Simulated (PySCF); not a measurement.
C4H2F4: NMR shielding calculation

C4H2F4, computed with GIAO PBE0/pcSseg-1 NMR shielding, non-relativistic, gas phase (PySCF 2.14.0).

Some settings of this run were made unusual or wrong on purpose. The geometry comes from this level: GFN2-xTB.

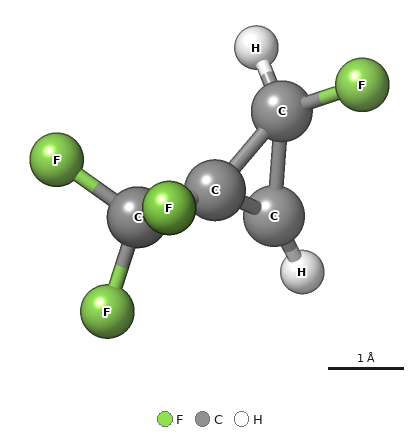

Fig. 1: The structure as given in the input (ball-and-stick view, seen at a tilt). Bond lengths as drawn: C–C 1.31 to 1.49 Å, C–F 1.34 to 1.37 Å and C–H 1.06 to 1.08 Å.

Input file:
```
{"job": {"kind": "nmr", "xc": "PBE0", "basis": "pcSseg-1", "pop": false, "scf": {"guess": "random", "max_cycle": 88}}, "charge": 0, "multiplicity": 1}
F     -1.816649    -1.103468     1.030409
C     -1.294683    -0.600282    -0.128660
C     -1.080346     0.867679    -0.226237
C     -0.006418     0.137008    -0.058028
C      1.456478     0.049689     0.116534
F      2.040869     1.253579     0.031846
F      1.798981    -0.469580     1.300516
F      2.022075    -0.722156    -0.825972
H     -1.582145    -1.235273    -0.957053
H     -1.529279     1.827458    -0.305882
```

The first line tells a small driver script what to run in PySCF; the rest is the geometry in Å.

Hardware: 1 CPU thread, shared host.

Command:
```bash
OMP_NUM_THREADS=1 python <driver script> task.json out
```

Log:
```
start from random orthonormal orbitals
final grid: 101992 points
cycle   1  E = -484.9673221340  dE = -3.230e+02  |g| = 1.953e+01  |ddm| = 7.105e+02
cycle   2  E = -309.2226196585  dE =  1.757e+02  |g| = 2.379e+01  |ddm| = 8.206e+01
cycle   3  E = -516.2367091662  dE = -2.070e+02  |g| = 7.048e+00  |ddm| = 1.280e+02
cycle   4  E = -368.4603665094  dE =  1.478e+02  |g| = 1.680e+01  |ddm| = 1.120e+02
cycle   5  E = -449.0208428357  dE = -8.056e+01  |g| = 1.370e+01  |ddm| = 4.095e+01
cycle   6  E = -474.8397370419  dE = -2.582e+01  |g| = 1.289e+01  |ddm| = 1.220e+01
cycle   7  E = -490.2074190823  dE = -1.537e+01  |g| = 1.211e+01  |ddm| = 7.686e+00
cycle   8  E = -501.7608622802  dE = -1.155e+01  |g| = 1.062e+01  |ddm| = 8.312e+00
cycle   9  E = -529.6017829854  dE = -2.784e+01  |g| = 7.176e+00  |ddm| = 9.980e+00
cycle  10  E = -538.3140572971  dE = -8.712e+00  |g| = 7.209e+00  |ddm| = 1.528e+01
cycle  11  E = -551.7815805912  dE = -1.347e+01  |g| = 1.786e+00  |ddm| = 1.086e+01
cycle  12  E = -551.2084657755  dE =  5.731e-01  |g| = 2.662e+00  |ddm| = 2.744e+00
cycle  13  E = -552.3000439706  dE = -1.092e+00  |g| = 2.481e-01  |ddm| = 1.775e+00
cycle  14  E = -552.3066278775  dE = -6.584e-03  |g| = 1.641e-01  |ddm| = 3.630e-01
cycle  15  E = -552.3120481860  dE = -5.420e-03  |g| = 4.817e-02  |ddm| = 1.694e-01
cycle  16  E = -552.3125475582  dE = -4.994e-04  |g| = 1.241e-02  |ddm| = 4.304e-02
cycle  17  E = -552.3125684422  dE = -2.088e-05  |g| = 5.327e-03  |ddm| = 1.032e-02
cycle  18  E = -552.3125724342  dE = -3.992e-06  |g| = 1.492e-03  |ddm| = 4.599e-03
cycle  19  E = -552.3125728362  dE = -4.021e-07  |g| = 3.585e-04  |ddm| = 1.548e-03
cycle  20  E = -552.3125728539  dE = -1.768e-08  |g| = 1.359e-04  |ddm| = 3.146e-04
cycle  21  E = -552.3125728567  dE = -2.839e-09  |g| = 1.239e-05  |ddm| = 1.072e-04
cycle  22  E = -552.3125728568  dE = -3.024e-11  |g| = 6.463e-06  |ddm| = 1.801e-05
converged SCF energy = -552.3125728568

GIAO shielding tensors (ppm)
atom      isotropic    diamagn.    paramagn.     s11        s22        s33       span
  0 F      344.091     470.760    -126.669    269.159    332.379    430.734    161.575
  1 C      118.999     240.154    -121.155     68.478     73.016    215.504    147.026
  2 C       52.198     254.247    -202.049    -67.394     38.711    185.276    252.669
  3 C       50.757     257.300    -206.544    -72.298     57.336    167.231    239.529
  4 C       56.837     237.221    -180.384     45.774     52.905     71.834     26.060
  5 F      249.158     472.178    -223.021    174.756    237.008    335.709    160.953
  6 F      244.589     471.903    -227.314    167.280    236.129    330.358    163.078
  7 F      246.525     472.039    -225.514    165.197    238.784    335.594    170.396
  8 H       26.504      28.405      -1.900     21.705     25.560     32.248     10.543
  9 H       23.666      31.366      -7.701     20.529     24.341     26.128      5.599
```

What the run reported:

```tsv
quantity	value
outcome	converged
total energy	−552.312573 hartree
HOMO	−9.06 eV
LUMO	−1.37 eV
dipole moment	2.54 D
isotropic shielding, F	244.6 to 344.1 ppm
isotropic shielding, C	50.8 to 119.0 ppm
isotropic shielding, H	23.7 to 26.5 ppm
wall time	21 s
peak memory	0.84 GiB
```

Diagnosis:

Some settings of this run were drawn to be unusual or wrong. It converged; results that depend on the unusual settings are not reference values.

Hardware used: one thread of Intel Xeon Platinum 8488C. The machine was shared with other jobs.
